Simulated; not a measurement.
# Run report: Be₂Ga, single-point calculation

System: Be₂Ga (6 atoms in the cell).
Method: DFT, r2SCAN, plane waves, PAW, no spin polarisation.

The structure is a generated one, with these elements put on the sites of a known structure type; it need not be a known phase. Figures and captions count atoms from 1; the log counts them from 0 in places.

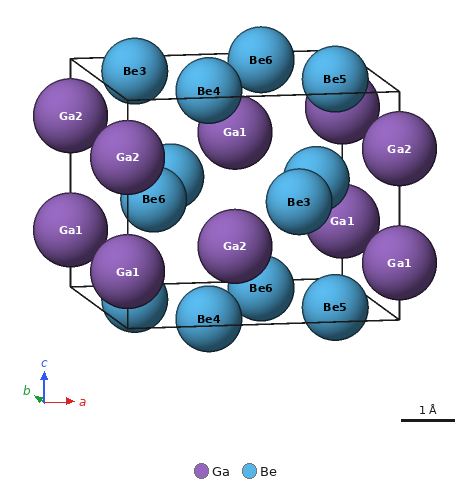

**Figure 1.** The structure as given in the input (spheres-only view of the cell 2 times as large as that of the calculation, set on its symmetry axes, seen slightly off an axis; atoms are numbered from 1 in the order of the input).

## Input file
```yaml
crystal:
  lattice:
    - [-2.64266, 2.64266, 2.19782]
    - [2.64266, -2.64266, 2.19782]
    - [2.64266, 2.64266, -2.19782]
  atoms:
    - { symbol: Ga, position: [0.25, 0.25, 0.0] }
    - { symbol: Ga, position: [0.75, 0.75, 0.0] }
    - { symbol: Be, position: [0.6661, 0.1661, 0.8322] }
    - { symbol: Be, position: [0.1661, 0.3339, 0.5] }
    - { symbol: Be, position: [0.3339, 0.8339, 0.1678] }
    - { symbol: Be, position: [0.8339, 0.6661, 0.5] }
  symmetry: { tolerance: 0.0003 }
kpoints:
  mp_grid: { grid: [5, 5, 5], shift: [0.5, 0.5, 0.5] }
magnetization:
  spin_polarized: false
scf:
  occupations: { method: fermi_dirac, width: 0.01 }
hamiltonian:
  pseudopotentials: { kind: paw }
  xc: r2scan
basis:
  ecutwfc: 500
output:
  forces: true
  stress: true
  eigenvalues: true
  write_density: true
  write_potential: true
  elf: true
  volumetric_format: npy
accuracy: low
```

Hardware: 1 thread of an x86-64 CPU, shared host.

Launch command:
```bash
dft run input.yaml --threads 1 --pin off --max-ram 2560MiB --backend cpu --events-out ev --progress --plain --runs-dir out
```

## What the program printed
```
settings of this run that can trade accuracy for cost: accuracy: low. Do not mix this run's numbers with those of runs without the same settings; the input reference describes each key
Engine: dft, x86_64-unknown-linux-gnu
Pseudopotentials: kind: paw
Pseudopotential: Ga, paw, valence charge 13, recommended cutoff 500 eV (meta_gga), Ga.paw
Pseudopotential: Be, paw, valence charge 2, recommended cutoff 500 eV (meta_gga), Be.paw
Functional definition: r2SCAN
  parameter k0 = 0.174
  parameter k1 = 0.065
  parameter a1 = 4.9479
  exchange = r2scan_x(k0 = k0, k1 = k1, a1 = a1)
  correlation = r2scan_c
Crystal: 6 atoms, lattice volume = 61.395 Å³
Basis set: ecut = 500 eV, 1553 PW (Γ), exchange–correlation on 96×96×96 points (27 copies of the dense FFT grid, shifted against one another)
Bands: 23, of which v1, the nominal top of the filled ones, is band 17 counted from 1 (16 counted from 0)
Symmetry: 16 space group operations
Space group: I4/mcm (ITA 140), of the structure as read, at distance tolerance 1.2e-3 Å
k-points: 18 of 125
Non-local potential: Ga, projectors of the file, l = 0: 2, l = 1: 2, l = 2: 3, l = 3: 1
Non-local potential: Be, projectors of the file, l = 0: 2, l = 1: 2, l = 2: 1
PAW form: soft (Blöchl's): semilocal exchange-correlation on the pseudo side does not see the compensation charge
PAW frozen core: Ga, regenerated for the run's functional (the file was generated under x = pbe(κ = 0.804, μ = 0.2195149727645171), c = pbe(β = 0.06672455060314922))
PAW frozen core: Be, regenerated for the run's functional (the file was generated under x = pbe(κ = 0.804, μ = 0.2195149727645171), c = pbe(β = 0.06672455060314922))
PAW one-centre angular grid: Ga, 590 points (default); XC on 160 Gauss nodes
PAW one-centre angular grid: Be, 302 points (default); XC on 255 of its mesh's 2635 points in the sphere
Initial density: superposition of atomic densities (neutral atoms: chi_scale 0, normalization atom), corrected by the library's trained network
Initial wavefunctions: pseudopotential atomic-orbital guess
Functional: x = r2scan, c = r2scan; τ floored in thin density (d = 2e-4 eV/Å³)
SCF iter   1: F=—  HF=-7948.964904 eV  |F-HF|=—  |Δ(HF+E_count)|=         —  Δρ=7.60e-3  dr2=3.82e-2  dr2_τ=1.03e-1  ethr=1.77e-3  ⟨swp⟩=7.3  Hψ=2145  notcnv=0
preconditioner: auto → none  [insulator: Δε(μ)=0.082 eV  Ē_g=16.091 eV  σ=0.010 eV  W_gap=0.94  n_scr=16 (ndim 8)  ℏωp=27.6 eV  f_vac=0.000  D(μ)=1.63/eV (n_scr^D=12)  ε∞_Penn≈3.9]
SCF iter   2: F=—  HF=-7949.007161 eV  |F-HF|=—  |Δ(HF+E_count)|=   4.23e-2  Δρ=3.33e-3  dr2=8.06e-3  dr2_τ=1.06e-4  ethr=1.12e-4  ⟨swp⟩=3.0  Hψ=1016  notcnv=0  defer=23
SCF iter   3: F=—  HF=-7949.004443 eV  |F-HF|=—  |Δ(HF+E_count)|=   2.72e-3  Δρ=1.78e-3  dr2=1.54e-3  dr2_τ=1.13e-5  ethr=2.37e-5  ⟨swp⟩=2.2  Hψ=786  notcnv=0  defer=23
SCF iter   4: F=—  HF=-7949.004677 eV  |F-HF|=—  |Δ(HF+E_count)|=   2.34e-4  Δρ=2.36e-4  dr2=3.45e-5  dr2_τ=9.47e-7  ethr=4.53e-6  ⟨swp⟩=2.3  Hψ=538  notcnv=0  defer=23
SCF iter   5: F=—  HF=-7949.004680 eV  |F-HF|=—  |Δ(HF+E_count)|=   2.34e-6  Δρ=8.63e-5  dr2=3.37e-6  dr2_τ=4.08e-8  ethr=1.02e-7  ⟨swp⟩=2.1  Hψ=519  notcnv=0  defer=23
SCF iter   6: F=—  HF=-7949.004680 eV  |F-HF|=—  |Δ(HF+E_count)|=   9.72e-7  Δρ=3.40e-5  dr2=4.31e-7  dr2_τ=3.83e-9  ethr=9.90e-9  ⟨swp⟩=2.1  Hψ=644  notcnv=0  defer=23
SCF iter   7: F=-7949.004681 eV  HF=-7949.004681 eV  |F-HF|=7.99e-10  |Δ(HF+E_count)|=   2.19e-7  Δρ=2.73e-6  dr2=4.44e-9  dr2_τ=7.28e-11  ethr=2.94e-10  ⟨swp⟩=12.4  Hψ=2837  notcnv=0
SCF 1 converged in 7 iterations: F = -7949.004681 eV  dr2 = 4.44e-9
  greatest PAW one-centre occupation: 0.992 electrons in one spin orbital (limit 2), on the Ga atom at site 1 (counted from 0), in its partial waves of l = 2
SCF converged after 7 iterations
Free energy (F): -7949.004681 eV
Harris-Foulkes:  -7949.004681 eV  (|F-HF|=7.99e-10)
Internal energy: -7949.003669 eV  (E = F + TS)
E sigma→0 (E₀):  -7949.004175 eV
Entropy (-TS):   -0.001012 eV (-0.169 meV/atom)
Fermi energy:    11.202714 eV
--- Per-component energies (eV) ---
  E_band       = -38.813953
  E_kinetic    = 321.849035
  E_local      = -4340.642277  (includes V_loc(G=0)·N_el)
  E_nonlocal   = 861.784830
  E_hartree    = 2079.045971
  E_xc         = -207.224492
  E_vxc        = -219.367777  (∫ρ·V_xc dr)
  E_paw        = -4238.113210  (= ΣΔE_a)
  E_vpaw       = -831.904896  (= ΣTr[D̂ρ^β])
  E_aug_tail   = -0.000109  (compensation charges beyond the density's cutoff)
  E_vtau       = 11.373884  (kinetic-family band-sum trace: ∫τ·v_τ [+ j·A + Jᵃ·Aᵃ] dr)
  E_ewald      = -2424.349168
  E_core_change = -1.354248  (= ΣΔE_core)
  E_smearing   = -0.001012  (= −TS)
  E_closure    = 0.000000  (closes the sum)
  Σ components = -7949.004681   (vs F -7949.004681, Δ=0.00e0)
--- Forces (eV/Å), atoms counted from 1 ---
  atom   1  Ga    -0.00000000    -0.00000000     0.00000000
  atom   2  Ga    -0.00000000     0.00000000     0.00000000
  atom   3  Be    -0.50964467    -0.50964467     0.00000000
  atom   4  Be     0.50964467    -0.50964467     0.00000000
  atom   5  Be     0.50964467     0.50964467     0.00000000
  atom   6  Be    -0.50964467     0.50964467     0.00000000
  max |Σ_I F_I| component: 1.11e-16 eV/Å
--- Stress (GPa, compression-positive) ---
       20.615308       0.000000       0.000000
        0.000000      20.615308       0.000000
        0.000000       0.000000      37.121084
  P = ⅓ Tr σ = 26.1172 GPa (261.172 kbar)
--- Band table (eV; the first three rows and the last of 18) ---
  k-point 0: bands = ["-6.4311", "-5.9744", "-5.9661", "-5.5415", "-5.4426", "-5.3260", "-5.3133", "-5.1720", "-5.1671", "-5.0014", "-2.3649", "3.7151", "4.4727", "6.7216", "7.1308", "8.5967", "9.7746", "11.5091", "12.1382", "12.9814", "13.7935", "15.2547", "16.4178"]
  k-point 1: bands = ["-6.4311", "-5.9757", "-5.9537", "-5.5104", "-5.4546", "-5.3453", "-5.3118", "-5.1793", "-5.1666", "-5.0184", "-1.5532", "2.1747", "3.1828", "6.0050", "7.7363", "9.4689", "10.6892", "12.5690", "12.8823", "13.0057", "13.8823", "15.0182", "17.8425"]
  k-point 2: bands = ["-6.4311", "-5.9735", "-5.9735", "-5.5618", "-5.4354", "-5.3346", "-5.2952", "-5.1673", "-5.1673", "-4.9892", "-2.7016", "4.2387", "6.5797", "6.5797", "7.9483", "7.9483", "8.7435", "9.3377", "11.5787", "12.6082", "14.6154", "14.6154", "15.6070"]
  k-point 17: bands = ["-6.6092", "-6.0354", "-6.0354", "-5.5185", "-5.4468", "-5.3700", "-5.2746", "-5.0683", "-5.0683", "-4.9354", "-0.3676", "3.0382", "3.0382", "4.5502", "4.6444", "5.2886", "14.4754", "14.7889", "14.7889", "15.2783", "15.2783", "15.2918", "18.0044"]
settings of this run that can trade accuracy for cost: accuracy: low. Do not mix this run's numbers with those of runs without the same settings; the input reference describes each key
```

## File rho_z.tsv
```
# z_ang	rho[e/angstrom^3]
# format = dft-planar-average/11
# lattice	-2.642660000	2.642660000	2.197820000
# lattice	2.642660000	-2.642660000	2.197820000
# lattice	2.642660000	2.642660000	-2.197820000
# sites	6
# site	31	0.000000000	0.000000000	1.098910000
# site	31	0.000000000	0.000000000	3.296730000
# site	4	0.877891652	3.520551652	-0.000000000
# site	4	1.764768348	0.877891652	0.000000000
# site	4	1.764768348	-0.877891652	2.197820000
# site	4	0.877891652	1.764768348	2.197820000
0.000000	2.250908e0
0.135489	1.998222e0
0.270977	1.436065e0
0.406466	9.110418e-1
0.541954	5.845925e-1
0.677443	4.212960e-1
0.812931	3.404102e-1
0.948420	2.936698e-1
1.083908	2.626553e-1
1.219397	2.405182e-1
1.354885	2.236207e-1
1.490374	2.094994e-1
1.625863	1.969901e-1
1.761351	1.857963e-1
1.896840	1.765101e-1
2.032328	1.702676e-1
2.167817	1.680261e-1
2.303305	1.702676e-1
2.438794	1.765101e-1
2.574282	1.857963e-1
2.709771	1.969901e-1
2.845259	2.094994e-1
2.980748	2.236207e-1
3.116236	2.405182e-1
3.251725	2.626553e-1
3.387214	2.936698e-1
3.522702	3.404102e-1
3.658191	4.212960e-1
3.793679	5.845925e-1
3.929168	9.110418e-1
4.064656	1.436065e0
4.200145	1.998222e0
```

## Results in brief

```csv
quantity,value
outcome,converged
space group (tolerance 0.01 Å),I4/mcm (140)
electrons treated,34
free energy,−7949.0047 eV
Fermi energy,11.203 eV
pressure,26.12 GPa
largest force (length of the vector),0.721 eV/Å
wall time,5.5 s
peak memory,0.52 GiB
```

## Notes

Settings chosen away from the usual ones: kpoints.mp_grid.shift set to [0.5, 0.5, 0.5] (from [0, 0, 0]); accuracy set to low; scf.occupations.width set to 0.01. These settings are looser than, or depart from, a standard set-up, so the numbers are not reference values for this system. The input asks for low accuracy.
